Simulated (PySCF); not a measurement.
**What a change does: NMR shielding calculation on C11H12**

System: C11H12.
Method of the first run: GIAO PBE0/pcSseg-1 NMR shielding, non-relativistic, gas phase (PySCF 2.14.0).

The geometry comes from this level: PBE0-D3(BJ)/def2-SVP. Text and figures count atoms from 1; the logs count them from 0 in places.

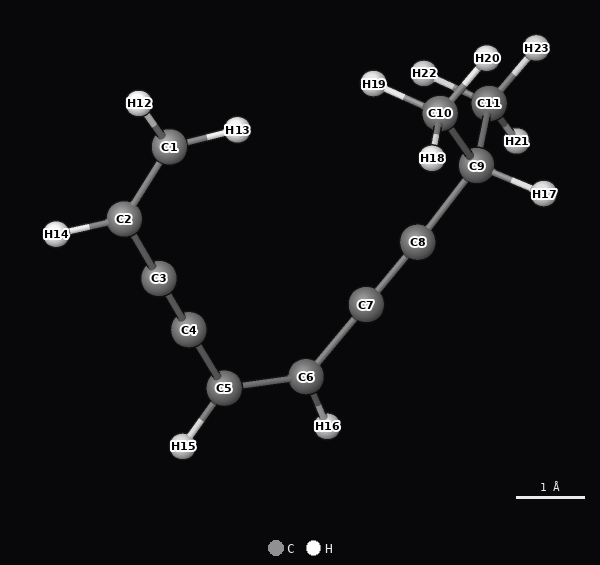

The structure (ball-and-stick view, seen at a tilt; atoms are numbered from 1 in the order of the input). Bond lengths as drawn: C–C 1.22 to 1.53 Å and C–H 1.09 to 1.11 Å.

**Input, the first run**
```
{"job": {"kind": "nmr", "xc": "PBE0", "basis": "pcSseg-1"}, "charge": 0, "multiplicity": 1}
C      2.831671     1.993811     0.863573
C      3.455973     0.805274     0.923558
C      2.846396    -0.432213     0.600665
C      2.320310    -1.498755     0.323578
C      1.697643    -2.722293     0.001155
C      0.394117    -2.842713    -0.362727
C     -0.509804    -1.760172    -0.460842
C     -1.280522    -0.821506    -0.543994
C     -2.170948     0.334692    -0.610157
C     -1.381523     1.636754    -0.448171
C     -3.298539     0.223522     0.420805
H      3.357264     2.914442     1.126922
H      1.786888     2.070757     0.551505
H      4.505578     0.764146     1.239651
H      2.311029    -3.628117     0.047848
H      0.012457    -3.842251    -0.596317
H     -2.631350     0.334630    -1.615813
H     -0.581583     1.712764    -1.198636
H     -0.918043     1.681245     0.549555
H     -2.047335     2.506333    -0.558448
H     -3.872147    -0.704676     0.286343
H     -2.888793     0.225254     1.442409
H     -3.989047     1.075369     0.324685
```

The first line tells a small driver script what to run in PySCF; the rest is the geometry in Å.

Command:
```bash
OMP_NUM_THREADS=2 python <driver script> task.json out
```

Hardware: 2 CPU threads, shared host.

**Output (the first run)**
```
coarse grid: 19392 points
cycle   1  E = -425.5320343384  dE =  1.397e+00  |g| = 4.606e-01  |ddm| = 4.862e+00
cycle   2  E = -425.5423405668  dE = -1.031e-02  |g| = 4.238e-01  |ddm| = 1.130e+00
cycle   3  E = -425.5892344652  dE = -4.689e-02  |g| = 7.251e-02  |ddm| = 5.799e-01
cycle   4  E = -425.5895710543  dE = -3.366e-04  |g| = 6.453e-02  |ddm| = 1.100e-01
cycle   5  E = -425.5906275131  dE = -1.056e-03  |g| = 1.644e-02  |ddm| = 5.633e-02
cycle   6  E = -425.5906886613  dE = -6.115e-05  |g| = 3.751e-03  |ddm| = 1.550e-02
cycle   7  E = -425.5906914000  dE = -2.739e-06  |g| = 1.677e-03  |ddm| = 4.124e-03
final grid: 187752 points
cycle   8  E = -425.6600141867  dE = -4.273e-05  |g| = 8.693e-03  |ddm| = 1.057e-01
cycle   9  E = -425.6600034583  dE =  1.073e-05  |g| = 1.095e-02  |ddm| = 1.846e-02
cycle  10  E = -425.6600319688  dE = -2.851e-05  |g| = 3.142e-03  |ddm| = 1.039e-02
cycle  11  E = -425.6600344713  dE = -2.502e-06  |g| = 5.090e-04  |ddm| = 2.663e-03
cycle  12  E = -425.6600345239  dE = -5.260e-08  |g| = 2.285e-04  |ddm| = 6.256e-04
cycle  13  E = -425.6600345356  dE = -1.173e-08  |g| = 9.134e-05  |ddm| = 2.668e-04
cycle  14  E = -425.6600345377  dE = -2.113e-09  |g| = 2.257e-05  |ddm| = 9.139e-05
cycle  15  E = -425.6600345378  dE = -1.049e-10  |g| = 9.609e-06  |ddm| = 2.868e-05
converged SCF energy = -425.6600345378

GIAO shielding tensors (ppm)
atom      isotropic    diamagn.    paramagn.     s11        s22        s33       span
  0 C       46.871     260.603    -213.732    -75.756     56.275    160.092    235.848
  1 C       58.106     267.435    -209.328    -55.445     70.107    159.657    215.102
  2 C       77.638     261.158    -183.520      7.850     19.971    205.093    197.243
  3 C       85.990     256.997    -171.007     17.463     18.696    221.811    204.348
  4 C       57.378     264.692    -207.315    -57.709     73.787    156.055    213.764
  5 C       54.645     265.196    -210.550    -60.006     67.818    156.124    216.131
  6 C       99.867     255.764    -155.898     12.298     23.394    263.907    251.609
  7 C       66.331     270.728    -204.397     -5.264      8.245    196.011    201.274
  8 C      160.052     249.829     -89.778    152.712    160.009    167.435     14.723
  9 C      159.153     251.055     -91.901    142.941    152.106    182.413     39.472
 10 C      160.065     246.420     -86.355    143.959    152.117    184.120     40.160
 11 H       25.468      28.679      -3.211     23.138     24.983     28.283      5.145
 12 H       25.140      35.933     -10.793     23.428     23.794     28.198      4.770
 13 H       25.140      27.093      -1.953     22.349     25.899     27.172      4.823
 14 H       25.340      28.053      -2.713     22.447     25.793     27.781      5.334
 15 H       25.426      29.919      -4.493     22.355     26.077     27.847      5.492
 16 H       28.533      31.182      -2.649     25.050     26.316     34.234      9.184
 17 H       29.629      33.206      -3.577     26.205     27.524     35.158      8.954
 18 H       29.991      33.607      -3.616     27.415     28.099     34.459      7.043
 19 H       30.189      31.379      -1.190     25.760     28.046     36.760     11.000
 20 H       29.828      28.417       1.410     25.588     27.655     36.240     10.651
 21 H       30.099      30.133      -0.034     26.939     28.818     34.541      7.602
 22 H       30.207      28.273       1.934     25.936     27.769     36.917     10.980
```

The input of the second run differs as follows (lines with − go, lines with + come):
```diff
-"xc": "PBE0"
+"xc": "CAM-B3LYP"
+"pop": false
```

Predict how the results change.

The total energies belong to different methods, so their difference says nothing on which is more stable or more accurate. The HOMO goes from −6.16 to −7.27 eV. The LUMO goes from −1.84 to −0.79 eV. The dipole moment goes from 1.20 to 1.10 D. Of all shieldings, the largest change is that of C6, by −5.6 ppm. The functional changes from PBE0 to CAM-B3LYP. The SCF takes 14 iterations against 15.

**Output (the second run)**
```
coarse grid: 19392 points
cycle   1  E = -425.7946875834  dE =  1.670e+00  |g| = 3.937e-01  |ddm| = 4.962e+00
cycle   2  E = -425.8236958739  dE = -2.901e-02  |g| = 2.621e-01  |ddm| = 8.610e-01
cycle   3  E = -425.8403208286  dE = -1.662e-02  |g| = 5.499e-02  |ddm| = 3.321e-01
cycle   4  E = -425.8409127770  dE = -5.919e-04  |g| = 3.267e-02  |ddm| = 7.505e-02
cycle   5  E = -425.8411632469  dE = -2.505e-04  |g| = 1.242e-02  |ddm| = 3.123e-02
cycle   6  E = -425.8412007977  dE = -3.755e-05  |g| = 2.605e-03  |ddm| = 1.094e-02
cycle   7  E = -425.8412032582  dE = -2.460e-06  |g| = 9.224e-04  |ddm| = 3.429e-03
final grid: 187752 points
cycle   8  E = -425.9383378607  dE = -3.797e-05  |g| = 4.295e-03  |ddm| = 3.490e-02
cycle   9  E = -425.9383390294  dE = -1.169e-06  |g| = 3.859e-03  |ddm| = 7.674e-03
cycle  10  E = -425.9383425693  dE = -3.540e-06  |g| = 7.855e-04  |ddm| = 3.190e-03
cycle  11  E = -425.9383426986  dE = -1.293e-07  |g| = 3.134e-04  |ddm| = 7.575e-04
cycle  12  E = -425.9383427212  dE = -2.268e-08  |g| = 9.120e-05  |ddm| = 3.079e-04
cycle  13  E = -425.9383427234  dE = -2.126e-09  |g| = 2.156e-05  |ddm| = 1.122e-04
cycle  14  E = -425.9383427235  dE = -1.336e-10  |g| = 8.154e-06  |ddm| = 2.933e-05
converged SCF energy = -425.9383427235

GIAO shielding tensors (ppm)
atom      isotropic    diamagn.    paramagn.     s11        s22        s33       span
  0 C       42.310     260.306    -217.996    -86.331     54.923    158.337    244.668
  1 C       52.971     267.070    -214.099    -68.468     68.064    159.316    227.784
  2 C       77.292     263.258    -185.966      3.126     16.056    212.694    209.567
  3 C       86.521     260.223    -173.702     13.765     14.596    231.200    217.435
  4 C       51.892     265.415    -213.523    -71.217     71.507    155.386    226.603
  5 C       49.007     265.742    -216.735    -74.044     65.569    155.497    229.541
  6 C       99.669     259.336    -159.667      9.343     18.645    271.019    261.676
  7 C       64.868     272.269    -207.401    -10.495      3.146    201.953    212.448
  8 C      158.917     249.360     -90.443    152.100    159.279    165.372     13.273
  9 C      156.874     250.322     -93.449    140.224    149.776    180.621     40.397
 10 C      157.825     245.233     -87.408    141.284    149.793    182.399     41.115
 11 H       25.581      28.409      -2.828     23.200     25.074     28.468      5.268
 12 H       25.244      37.054     -11.810     23.503     23.876     28.352      4.849
 13 H       25.282      26.137      -0.855     22.505     25.850     27.490      4.985
 14 H       25.480      27.325      -1.845     22.593     25.760     28.086      5.492
 15 H       25.541      29.381      -3.840     22.501     25.992     28.130      5.629
 16 H       28.725      30.845      -2.120     25.261     26.571     34.343      9.082
 17 H       29.698      33.800      -4.102     26.321     27.648     35.124      8.803
 18 H       30.041      34.348      -4.307     27.509     28.191     34.423      6.915
 19 H       30.246      31.397      -1.151     25.871     28.143     36.724     10.854
 20 H       29.890      28.295       1.595     25.696     27.777     36.196     10.500
 21 H       30.155      30.532      -0.377     27.036     28.921     34.508      7.472
 22 H       30.272      28.183       2.089     26.044     27.872     36.900     10.855
```

**The two runs side by side**

| quantity | the first run | the second run |
| --- | --- | --- |
| outcome | converged | converged |
| total energy (hartree) | −425.660035 | −425.938343 |
| HOMO (eV) | −6.16 | −7.27 |
| LUMO (eV) | −1.84 | −0.79 |
| dipole moment (D) | 1.20 | 1.10 |
| shielding of C1 (ppm) | 46.9 | 42.3 |
| shielding of C2 (ppm) | 58.1 | 53.0 |
| shielding of C5 (ppm) | 57.4 | 51.9 |
| shielding of C6 (ppm) | 54.6 | 49.0 |
| shielding of C8 (ppm) | 66.3 | 64.9 |
| shielding of C10 (ppm) | 159.2 | 156.9 |
| shielding of C11 (ppm) | 160.1 | 157.8 |
| SCF iterations | 15 | 14 |
| basis functions | 247 | 247 |
| wall time (shared host) | 61 s | 54 s |

Hardware for the timed runs behind this: 2 threads of Intel Xeon Platinum 8259CL. The machines were shared with other jobs.
